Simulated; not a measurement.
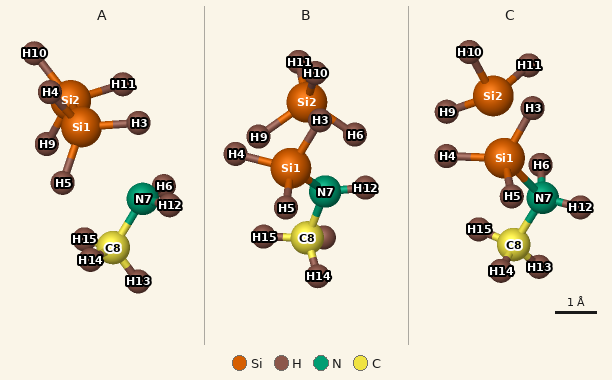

Three geometries of CH₁₁NSi₂: a saddle point and the two minima that it joins, in shuffled order. Style: ball-and-stick. Shown from a free direction. Sticks join atoms that are closer than about 1.2 times the sum of their covalent radii (a little more with hydrogen).

Stationary points at PBE0-D4/def2-TZVP, single-point energies with CCSD(T)/CBS (def2-TZVPP where no basis is named). The energies are electronic, without zero-point or thermal terms, and both ends are the minima reached downhill from the saddle, with any fragments still in contact. CCSD(T)/CBS stands for a frozen-core estimate: MP2 correlation extrapolated from def2-TZVPP and def2-QZVPP, CCSD(T) minus MP2 from the smaller set.

Question: Identify the saddle point and describe the reaction.

Answer: Frame C is the saddle point. Counted by bonded pieces, A holds CH₅N + Si₂H₆ and B holds CH₇NSi + SiH₄. From A over the saddle to B, bonds form: Si1–N7 (3.06 → 1.85 → 1.72 Å), Si2–H6 (3.20 → 2.19 → 1.48 Å). Bonds break: Si1–Si2 (2.33 → 3.09 → 3.92 Å), H6–N7 (1.01 → 1.10 → 2.98 Å). The saddle has one imaginary mode, 322i cm⁻¹. With CCSD(T)/CBS the barrier is 39.1 kcal/mol from A and 47.6 kcal/mol from B, and B lies 8.5 kcal/mol below A.

Cost: 3 of the runs behind this (PBE0-D4/def2-TZVP vibrational analysis; inputs of 15 atoms) needed 1.9 to 2.1 min of wall time each, on 8 threads of Arm Neoverse V1. Launch command: `dft run in.yaml --threads 8 --pin off --events-out ev --progress --plain --max-ram 19148MiB`. The hosts were shared, and the program was a development build.
